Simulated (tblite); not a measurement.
BSiHCl3F: polarizability calculation

The run: polarizability calculation of BSiHCl3F. Method and program: GFN2-xTB, R-SCC (tblite 0.8.0).

The geometry comes from this level: PBE0-D4/def2-TZVP.

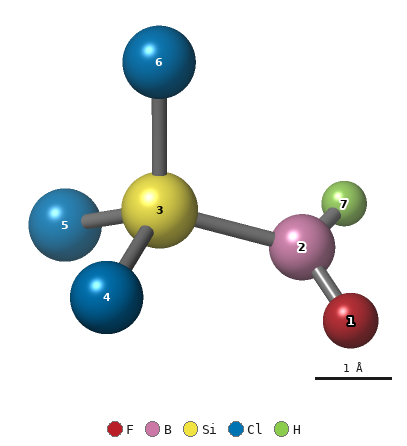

Fig. 1: The structure as given in the input (ball-and-stick view, seen at a tilt; atoms are numbered from 1 in the order of the input).

## Input file (xtb_job.py)
```python
import json
import numpy as np
from tblite.interface import Calculator
from tblite.library import ffi
from tblite.interface import symbols_to_numbers

symbols = list(map(str, np.loadtxt("geom.xyz", skiprows=2, usecols=0, dtype=str, ndmin=1)))
numbers = np.array(symbols_to_numbers(symbols))
positions = np.loadtxt("geom.xyz", skiprows=2, usecols=(1, 2, 3), ndmin=2) / 0.52917721

def dipole(field):
    xtb = Calculator("GFN2-xTB", numbers, positions, charge=0, uhf=0)
    xtb.set("verbosity", 0)
    xtb.set("accuracy", 0.01)
    xtb.add("electric-field", ffi.new("double[3]", list(field)))
    return xtb.singlepoint()

F = 0.001  # field step, atomic units
sp = dipole([0.0, 0.0, 0.0])
alpha = np.array([(dipole(F * v).get('dipole') - dipole(-F * v).get('dipole')) / (2 * F) for v in np.eye(3)])
print(f"E = {sp.get('energy'):.8f} Eh")
print("polarizability tensor (bohr^3)")
for row in alpha:
    print("".join(f"{v:12.4f}" for v in row))
w = np.linalg.eigvalsh((alpha + alpha.T) / 2)
print("principal values", np.round(w, 3), " isotropic %.3f" % w.mean())
out = {k: np.asarray(sp.get(k)).tolist() for k in ("energy", "gradient", "charges", "dipole", "orbital-energies", "orbital-occupations")}
out.update(symbols=symbols, positions=(positions * 0.529177210903).tolist(), alpha=alpha.tolist())
json.dump(out, open("results.json", "w"))
```

## File geom.xyz
```
7

F      0.412600    -2.140300     0.571400
B      0.749400    -0.871400     0.578200
Si    -0.428200     0.497200    -0.352500
Cl    -2.064500    -0.323500    -1.245700
Cl     0.683900     1.457800    -1.771400
Cl    -1.049900     1.866500     1.030000
H      1.758100    -0.554500     1.144300
```

Run as:
```bash
python xtb_job.py
```

## Output
```
E = -22.01251611 Eh
polarizability tensor (bohr^3)
    151.4753     27.0579    -21.4632
     27.0614    136.5039     23.1708
    -21.4604     23.1688    163.2300
principal values [100.203 171.135 179.871]  isotropic 150.403
```

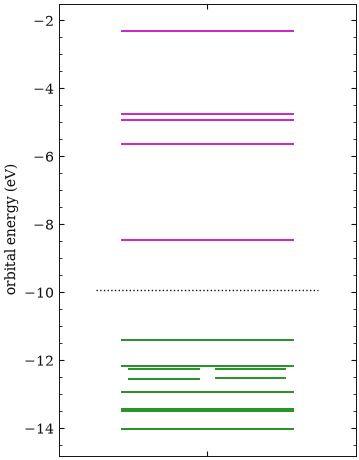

Fig. 2: Orbital energies near the frontier; the dotted line parts filled from empty levels, and levels within 0.02 eV of each other stand side by side. Highest filled −11.42 eV, lowest empty −8.46 eV, 2.96 eV apart.

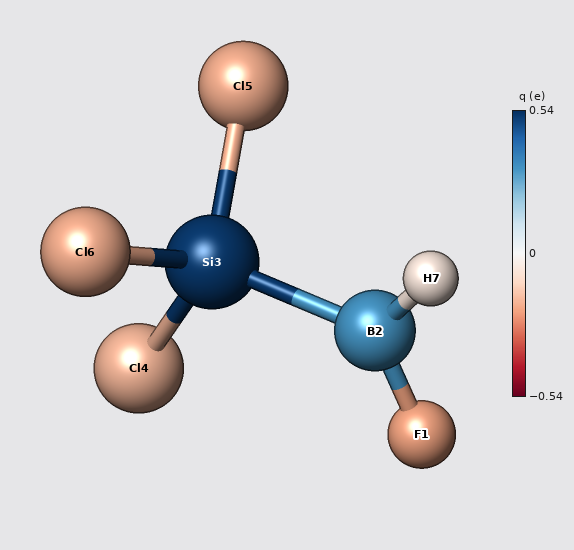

Fig. 3: Mulliken charges, as the colour of each atom (ball-and-stick view, seen at a tilt; atoms are numbered from 1 in the order of the input). By element: F −0.21, B +0.32, Si +0.52, Cl −0.19 to −0.18 and H −0.06 e.

## Results in brief

- outcome: converged
- total energy: −22.012516 hartree
- basis functions: 45
- largest force: 0.688 eV/Å
- HOMO: −11.42 eV
- LUMO: −8.46 eV
- dipole moment: 1.49 D
- hardware: 1 thread of Intel Xeon @ 2.70GHz, 189 GiB of memory available, shared host
- peak memory: 0.067 GiB

The tblite run behind this (7 atoms in its input) took 0.47 s of wall time on one thread of Intel Xeon at 2.7 GHz. The machine was shared with other jobs, which can slow a run.
